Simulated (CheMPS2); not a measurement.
# GeH3S (SMILES [SH][GeH2]) at DMRG/STO-3G

Aim: the energy change on altering one bond length of GeH3S at DMRG/STO-3G, from 2 runs. 

The results are computed with CheMPS2 1.8.12.

6 further runs of the same task are left out: 3 that didn't finish, 3 set aside as unsound or not needed.

## Step 1: The structure to begin with

GeH3S: 5 atoms, total charge 0, spin state doublet. As SMILES, `[SH][GeH2]`. The shape is that of a PBE0-D4/def2-TZVP optimisation. This is one conformer, not always the lowest.

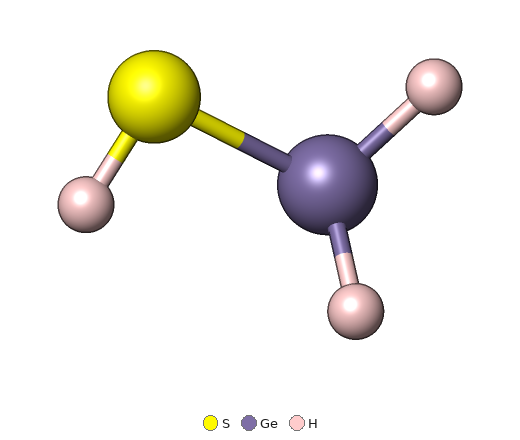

Viewed from a chosen angle; sulfur yellow, germanium purple, hydrogen pink.

## Step 2: A single-point energy at DMRG/STO-3G

Contents of integrals.py:

```python
import numpy as np
from pyscf import ao2mo, cc, dft, gto, lo, mcscf, mp, scf
from pyscf.tools import fcidump

mol = gto.M(atom="""
S
Ge 1 2.220144
H 1 1.342997 2 94.43897
H 2 1.550138 1 109.45543 3 -47.19354
H 2 1.545471 4 110.78333 3 136.36621
""", basis="sto-3g", spin=1, verbose=3, max_memory=2000)
print("nao = %d" % (mol.nao))
mf = scf.ROHF(mol)
mf.conv_tol = 1e-10
mf.max_cycle = 200
mf.kernel()
if not mf.converged:
    mf = mf.newton().run(mf.mo_coeff, mf.mo_occ)
print(f"E(HF) = {mf.e_tot:.10f}")
ref = scf.UHF(mol).run(mf.make_rdm1(), conv_tol=1e-10)
pt = mp.MP2(ref, frozen=14).run()
mycc = cc.CCSD(ref, frozen=14)
mycc.max_cycle = 150
mycc.kernel()
print("E(MP2) = %.10f" % (pt.e_tot))
if mycc.converged:
    print(f"CCSD total energy = {mycc.e_tot:.10f}")
    print(f"E(CCSD(T)) = {mycc.e_tot + mycc.ccsd_t():.10f}")
ks = dft.UKS(mol, xc="lda,vwn5").set(conv_tol=1e-9, verbose=3).run(mf.make_rdm1())
if ks.converged:
    print(f"E(SVWN5) = {ks.e_tot:.8f}")
ks = dft.UKS(mol, xc="m062x").set(conv_tol=1e-9, verbose=3).run(mf.make_rdm1())
if ks.converged:
    print("E(M06-2X) = %.8f" % (ks.e_tot))
ks = dft.UKS(mol, xc="r2scan").set(conv_tol=1e-9, verbose=3).run(mf.make_rdm1())
if ks.converged:
    print(f"E(r2SCAN) = {ks.e_tot:.8f}")
ks = dft.UKS(mol, xc="b3lyp").set(conv_tol=1e-9, verbose=3).run(mf.make_rdm1())
if ks.converged:
    print(f"E(B3LYP) = {ks.e_tot:.8f}")
ks = dft.UKS(mol, xc="wb97x").set(conv_tol=1e-9, verbose=3).run(mf.make_rdm1())
if ks.converged:
    print("E(wB97X) = %.8f" % (ks.e_tot))
mo = mf.mo_coeff.copy()
for a, b in ((14, 25), (26, 30)):
    if b - a > 1:
        mo[:, a:b] = lo.Boys(mol, mo[:, a:b]).kernel()
mf.mo_coeff = mo
cas = mcscf.CASCI(mf, 16, 23)
h1, ecore = cas.get_h1eff()
fcidump.from_integrals("FCIDUMP", h1, cas.get_h2eff(), 16, 23, nuc=ecore, ms=1)
```

Contents of dmrg.input:

```
FCIDUMP = FCIDUMP
GROUP = 0
MULTIPLICITY = 2
NELECTRONS = 23
IRREP = 0
EXCITATION = 0
SWEEP_STATES = 75, 100, 100
SWEEP_ENERGY_CONV = 1e-04, 1e-04, 1e-06
SWEEP_MAX_SWEEPS = 3, 4, 6
SWEEP_NOISE_PREFAC = 0.05, 0.005, 0.0
SWEEP_DVDSON_RTOL = 3e-04, 3e-04, 3e-05
NOCC = 0
NACT = 16
NVIR = 0
MOLCAS_FIEDLER = FALSE
PRINT_CORR = TRUE
TMP_FOLDER = .
```

On the command line:

```
$ python integrals.py && chemps2 --file=dmrg.input
```

Output:

```text
$ python integrals.py
nao = 30
converged SCF energy = -2446.64624954957
E(HF) = -2446.6462495496
converged SCF energy = -2446.64675987295  <S^2> = 0.75349983  2S+1 = 2.0034968
E(UMP2) = -2446.7001771137  E_corr = -0.0534172407498257
E(SCS-UMP2) = -2446.70796397502  E_corr = -0.0612041020654795
E(UCCSD) = -2446.725055571977  E_corr = -0.07829569902508736
E(MP2) = -2446.7001771137
CCSD total energy = -2446.7250555720
UCCSD(T) correction = -0.000916842892917764
E(CCSD(T)) = -2446.7259724149

WARN: HOMO -0.0540812563994707 >= LUMO -0.0535678473230362

converged SCF energy = -2443.78749857613  <S^2> = 0.75045095  2S+1 = 2.0004509
E(SVWN5) = -2443.78749858
converged SCF energy = -2448.56938969784  <S^2> = 0.75172195  2S+1 = 2.0017212
E(M06-2X) = -2448.56938970
converged SCF energy = -2448.64389128566  <S^2> = 0.7514476  2S+1 = 2.0014471
E(r2SCAN) = -2448.64389129
converged SCF energy = -2448.57751594481  <S^2> = 0.7511051  2S+1 = 2.0011048
E(B3LYP) = -2448.57751594
converged SCF energy = -2448.63793838585  <S^2> = 0.75222173  2S+1 = 2.0022205
E(wB97X) = -2448.63793839

$ chemps2 --file=dmrg.input

Running chemps2 version 1.8.12 () with the following options:

   FCIDUMP            = FCIDUMP
   GROUP              = c1
   MULTIPLICITY       = 2
   NELECTRONS         = 23
   IRREP              = A
   EXCITATION         = 0
   SWEEP_STATES       = [ 75 ; 100 ; 100 ]
   SWEEP_ENERGY_CONV  = [ 0.0001 ; 0.0001 ; 1e-06 ]
   SWEEP_MAX_SWEEPS   = [ 3 ; 4 ; 6 ]
   SWEEP_NOISE_PREFAC = [ 0.05 ; 0.005 ; 0 ]
   SWEEP_DVDSON_RTOL  = [ 0.0003 ; 0.0003 ; 3e-05 ]
   NOCC               = [ 0 ]
   NACT               = [ 16 ]
   NVIR               = [ 0 ]
   MOLCAS_2RDM        =
   MOLCAS_3RDM        =
   MOLCAS_F4RDM       =
   MOLCAS_FOCK        =
   MOLCAS_FIEDLER     = FALSE
   MOLCAS_MPS         = FALSE
   MOLCAS_STATE_AVG   = FALSE
   PRINT_CORR         = TRUE
   TMP_FOLDER         = .

[... 36 lines left out ...]
***     Minimum energy           = -2446.67321536421
[... 33 lines left out ...]
***     Minimum energy           = -2446.72171982807
[... 7 lines left out ...]
***     Minimum energy           = -2446.72544773057
[... 6 lines left out ...]
***     Minimum energy           = -2446.7257973236
[... 7 lines left out ...]
***     Minimum energy           = -2446.72581113722
[... 6 lines left out ...]
***     Minimum energy           = -2446.72585052964
[... 8 lines left out ...]
***     Maximum discarded weight during the last sweep     = 9.37011063156238e-05
[... 6 lines left out ...]
***     Maximum discarded weight = 3.63886733295231e-05
[... 6 lines left out ...]
***     Maximum discarded weight = 4.94440387412924e-05
[... 7 lines left out ...]
***     Maximum discarded weight = 5.00188780091031e-05
[... 6 lines left out ...]
***     Maximum discarded weight = 5.11560266929988e-05
[... 13 lines left out ...]
***     Minimum energy           = -2446.72610775346
[... 6 lines left out ...]
***     Minimum energy           = -2446.72611032087
[... 7 lines left out ...]
***     Minimum energy           = -2446.72611025409
[... 6 lines left out ...]
***     Minimum energy           = -2446.72611126977
[... 8 lines left out ...]
***     Maximum discarded weight during the last sweep     = 5.16765836245652e-05
[... 71 lines left out ...]
    0.001792    0.002473    0.000508   -0.000560   -0.025312   -0.025681   -0.000203   -0.000305
    0.000031    0.000007    0.000012   -0.000084   -0.000128   -0.000126   -0.000298   -0.000283
    0.000067    0.000007    0.000019   -0.000073   -0.000109   -0.000085   -0.000281   -0.000210
[... 12 lines of this table left out ...]
   -0.002232   -0.000513   -0.000331   -0.001460    0.000742    0.000724    0.000978    0.051035

--------------------------------------------------------
Singlet diradical correlation function = < d_i,up d_j,down > + < d_i,down d_j,up > - < d_i,up > * < d_j,down > - < d_i,down > * < d_j,up >
Hamiltonian index order is used!

   Columns 1 to 8

   -0.000015    0.000001    0.000004    0.000001    0.000000    0.000003    0.000132    0.000060
    0.000001   -0.000000    0.000026    0.000006    0.000006    0.000020    0.000056    0.000059
    0.000004    0.000026   -0.000000    0.000005    0.000005    0.000024    0.000014    0.000047
[... 12 lines of this table left out ...]
    0.000173    0.000137    0.000093    0.000013    0.000018    0.000107    0.000792    0.000632

   Columns 9 to 16

    0.001617    0.002505    0.000435   -0.000378    0.001641    0.001174    0.000135    0.000173
    0.000018    0.000005    0.000005    0.000011    0.000056    0.000056    0.000144    0.000137
    0.000032    0.000005    0.000008    0.000004    0.000078    0.000053    0.000128    0.000093
[... 12 lines of this table left out ...]
    0.000623    0.000268    0.000150   -0.001138    0.000640    0.000697    0.000871   -0.000012

--------------------------------------------------------
Two-orbital mutual information = 0.5 * ( s1(i) + s1(j) - s2(i,j) ) * ( 1 - delta(i,j) )
Hamiltonian index order is used!

   Columns 1 to 8

    0           0.000003    0.000013    0.000004    0.000002    0.000014    0.000323    0.000100
    0.000003    0           0.000092    0.000035    0.000034    0.000075    0.000257    0.000234
    0.000013    0.000092    0           0.000037    0.000025    0.000102    0.000040    0.000192
[... 12 lines of this table left out ...]
    0.000220    0.000523    0.000378    0.000056    0.000068    0.000451    0.060629    0.002138

   Columns 9 to 16

    0.003977    0.010535    0.000995    0.000585    0.027048    0.028263    0.000160    0.000220
    0.000065    0.000008    0.000051    0.000237    0.000119    0.000132    0.000536    0.000523
    0.000114    0.000013    0.000016    0.000180    0.000171    0.000096    0.000522    0.000378
[... 12 lines of this table left out ...]
    0.001718    0.000443    0.000189    0.006118    0.000891    0.001133    0.001985    0

--------------------------------------------------------
```

Wall time 31 s (1 thread of AMD EPYC 9R45 (Zen 5), shared host); peak memory 0.24 GiB.

## Step 3: The distorted shape: the energy at DMRG/STO-3G

Contents of prepare.py:

```python
from pyscf import ao2mo, cc, dft, gto, mcscf, mp, scf
from pyscf.tools import fcidump

geom = """
S      1.625895    -0.473353     1.163945
Ge     0.097795     1.009147     0.534545
H      0.733495    -1.449053     1.399045
H     -1.364100     0.019600    -0.978800
H      0.905895     2.139247    -0.142455
"""
mol = gto.M(
    atom=geom,
    basis="sto-3g",
    charge=0,
    spin=1,
    verbose=4,
    max_memory=2000,
)
print("basis functions: %d" % (mol.nao))
mf = scf.ROHF(mol)
mf.conv_tol = 1e-10
mf.max_cycle = 200
mf.kernel()
if not mf.converged:
    mf = mf.newton().run(mf.mo_coeff, mf.mo_occ)
print("SCF energy: %.10f" % (mf.e_tot))
# single-reference ladder for comparison
ref = scf.UHF(mol).run(mf.make_rdm1(), conv_tol=1e-10)
pt = mp.MP2(ref, frozen=14).run()
mycc = cc.CCSD(ref, frozen=14)
mycc.max_cycle = 150
mycc.kernel()
print("E(MP2): %.10f" % (pt.e_tot))
if mycc.converged:
    print("CCSD total energy: %.10f" % (mycc.e_tot))
    print(f"CCSD(T) total energy: {mycc.e_tot + mycc.ccsd_t():.10f}")
# a few density functionals on the same geometry and basis
ks = dft.UKS(mol, xc="lda,vwn5").set(conv_tol=1e-9, verbose=3).run(mf.make_rdm1())
if ks.converged:
    print("E(SVWN5): %.8f" % (ks.e_tot))
ks = dft.UKS(mol, xc="m062x").set(conv_tol=1e-9, verbose=3).run(mf.make_rdm1())
if ks.converged:
    print(f"E(M06-2X): {ks.e_tot:.8f}")
ks = dft.UKS(mol, xc="r2scan").set(conv_tol=1e-9, verbose=3).run(mf.make_rdm1())
if ks.converged:
    print("E(r2SCAN): %.8f" % (ks.e_tot))
ks = dft.UKS(mol, xc="b3lyp").set(conv_tol=1e-9, verbose=3).run(mf.make_rdm1())
if ks.converged:
    print("E(B3LYP): %.8f" % (ks.e_tot))
ks = dft.UKS(mol, xc="wb97x").set(conv_tol=1e-9, verbose=3).run(mf.make_rdm1())
if ks.converged:
    print(f"E(wB97X): {ks.e_tot:.8f}")
# CCSD natural orbitals
occ_no, mo = mcscf.addons.make_natural_orbitals(cc.CCSD(mf.to_uhf(), frozen=14).run())
mf.mo_coeff = mo
# write the integrals of the correlated orbitals
cas = mcscf.CASCI(mf, 16, 23)
h1, ecore = cas.get_h1eff()
fcidump.from_integrals("FCIDUMP", h1, cas.get_h2eff(), 16, 23, nuc=ecore, ms=1)
```

Contents of chemps2.input:

```
FCIDUMP = FCIDUMP
GROUP = 0
MULTIPLICITY = 2
NELECTRONS = 23
IRREP = 0
EXCITATION = 0
SWEEP_STATES = 75, 150, 300, 300
SWEEP_ENERGY_CONV = 1e-04, 1e-04, 1e-04, 1e-06
SWEEP_MAX_SWEEPS = 3, 4, 2, 6
SWEEP_NOISE_PREFAC = 0.05, 0.05, 0.005, 0.0
SWEEP_DVDSON_RTOL = 3e-04, 3e-04, 3e-04, 3e-05
NOCC = 0
NACT = 16
NVIR = 0
MOLCAS_FIEDLER = TRUE
PRINT_CORR = TRUE
TMP_FOLDER = .
```

On the command line:

```
$ python prepare.py && chemps2 --file=chemps2.input
```

Output:

```text
$ python prepare.py

[INPUT] verbose = 4
[INPUT] num. atoms = 5
[INPUT] num. electrons = 51
[INPUT] charge = 0
[INPUT] spin (= nelec alpha-beta = 2S) = 1
[INPUT] symmetry False subgroup None
[INPUT] Mole.unit = angstrom
[INPUT] Symbol           X                Y                Z      unit          X                Y                Z       unit  Magmom
[INPUT]  1 S      1.625895000000  -0.473353000000   1.163945000000 AA    3.072496257300  -0.894507530241   2.199537274057 Bohr   0.0
[INPUT]  2 Ge     0.097795000000   1.009147000000   0.534545000000 AA    0.184805766352   1.907011449426   1.010143651256 Bohr   0.0
[INPUT]  3 H      0.733495000000  -1.449053000000   1.399045000000 AA    1.386104663738  -2.738313309979   2.643811885942 Bohr   0.0
[INPUT]  4 H     -1.364100000000   0.019600000000  -0.978800000000 AA   -2.577775406519   0.037038632041  -1.849663930724 Bohr   0.0
[INPUT]  5 H      0.905895000000   2.139247000000  -0.142455000000 AA    1.711893447613   4.042590942797  -0.269200935075 Bohr   0.0

nuclear repulsion = 158.440950575487
number of shells = 16
number of NR pGTOs = 90
number of NR cGTOs = 30
basis = sto-3g
ecp = {}
CPU time:         0.39
basis functions: 30

******** <class 'pyscf.scf.rohf.ROHF'> ********
method = ROHF
initial guess = minao
damping factor = 0
level_shift factor = 0
DIIS = <class 'pyscf.scf.diis.CDIIS'>
diis_start_cycle = 1
diis_space = 8
diis_damp = 0
SCF conv_tol = 1e-10
SCF conv_tol_grad = None
SCF max_cycles = 200
direct_scf = True
direct_scf_tol = 1e-13
chkfile to save SCF result = tmp8nf8lfhy
[... 35 lines left out ...]
SCF energy: -2446.5058032827
[... 118 lines left out ...]
UCCSD converged
[... 14 lines left out ...]
converged SCF energy = -2443.68043476918  <S^2> = 0.76047737  2S+1 = 2.0104501
[... 32 lines left out ...]
converged SCF energy = -2448.47120204406  <S^2> = 0.81391386  2S+1 = 2.062924
[... 47 lines left out ...]
UCCSD converged
[... 122 lines left out ...]
***     Minimum energy           = -2446.62100748306
[... 8 lines left out ...]
***     Maximum discarded weight = 0.000197362675887829
[... 13 lines left out ...]
***     Minimum energy           = -2446.62850445772
[... 7 lines left out ...]
***     Maximum discarded weight = 0.000204793439023193
[... 14 lines left out ...]
***     Maximum discarded weight = 2.37195371395062e-05
[... 13 lines left out ...]
***     Minimum energy           = -2446.62941631092
[... 7 lines left out ...]
***     Maximum discarded weight = 4.53145871864425e-05
[... 14 lines left out ...]
***     Maximum discarded weight = 2.41753030261026e-06
[... 13 lines left out ...]
***     Minimum energy           = -2446.62954772054
[... 7 lines left out ...]
***     Maximum discarded weight = 3.97083541950899e-06
[... 14 lines left out ...]
***     Maximum discarded weight = 3.98983667380373e-06
[... 14 lines left out ...]
***     Maximum discarded weight during the last sweep     = 3.98967928545345e-06
[... 71 lines left out ...]
    0.000002    0.000002   -0.000001   -0.000021   -0.000039   -0.000010   -0.000028   -0.000034
    0.000002    0.000003    0.000002   -0.000018   -0.000042   -0.000019   -0.000027   -0.000037
    0.000002    0.000004    0.000001   -0.000018   -0.000046   -0.000025   -0.000044   -0.000024
[... 12 lines of this table left out ...]
   -0.016905   -0.017229   -0.006411   -0.001515    0.001377    0.003800    0.005050    0.044916

--------------------------------------------------------
Singlet diradical correlation function = < d_i,up d_j,down > + < d_i,down d_j,up > - < d_i,up > * < d_j,down > - < d_i,down > * < d_j,up >
Hamiltonian index order is used!

   Columns 1 to 8

   -0.000000    0.000005    0.000006    0.000006    0.000006    0.000000    0.000001    0.000004
    0.000005   -0.000000    0.000005    0.000006    0.000004    0.000000    0.000001    0.000004
    0.000006    0.000005   -0.000000    0.000005    0.000006    0.000000    0.000002    0.000005
[... 12 lines of this table left out ...]
    0.000018    0.000019    0.000009    0.000072    0.000137    0.000083    0.000454    0.001798

   Columns 9 to 16

    0.000001    0.000001    0.000001   -0.000007    0.000015    0.000005    0.000012    0.000018
    0.000001    0.000002    0.000003   -0.000006    0.000017    0.000009    0.000012    0.000019
    0.000001    0.000002    0.000003   -0.000006    0.000020    0.000014    0.000023    0.000009
[... 12 lines of this table left out ...]
    0.004343    0.002738    0.001106   -0.001330    0.001156    0.003478    0.004774   -0.000079

--------------------------------------------------------
Two-orbital mutual information = 0.5 * ( s1(i) + s1(j) - s2(i,j) ) * ( 1 - delta(i,j) )
Hamiltonian index order is used!

   Columns 1 to 8

    0           0.000029    0.000039    0.000025    0.000036    0.000001    0.000008    0.000019
    0.000029    0           0.000025    0.000041    0.000023    0.000001    0.000006    0.000018
    0.000039    0.000025    0           0.000043    0.000022    0.000003    0.000010    0.000023
[... 12 lines of this table left out ...]
    0.000051    0.000057    0.000026    0.000209    0.000532    0.000282    0.000839    0.011195

   Columns 9 to 16

    0.000002    0.000003    0.000003    0.000017    0.000035    0.000007    0.000032    0.000051
    0.000003    0.000005    0.000007    0.000014    0.000037    0.000019    0.000030    0.000057
    0.000003    0.000006    0.000009    0.000013    0.000046    0.000028    0.000063    0.000026
[... 12 lines of this table left out ...]
    0.020943    0.018225    0.002592    0.002864    0.000807    0.008747    0.010149    0

--------------------------------------------------------
```

It took 84 s on 1 thread of AMD EPYC 9R45 (Zen 5), shared host; peak memory 0.24 GiB.

## Step 4: What came out

Level: DMRG/STO-3G, 14 core orbitals frozen.

| quantity | value |
| --- | --- |
| run 1, DMRG/STO-3G: total energy | -2446.72611 Eh |
| distorted shape: total energy | -2446.62955 Eh |
| energy change with the Ge2–H4 bond stretched from 1.550 to 2.325 Å | 2.628 eV |

**Reading.** With the Ge2–H4 bond stretched from 1.550 to 2.325 Å the energy rises by 2.63 eV (61 kcal/mol). The first shape isn't relaxed at this level, so the change isn't measured from a minimum. The minimal basis adds a large error of its own.
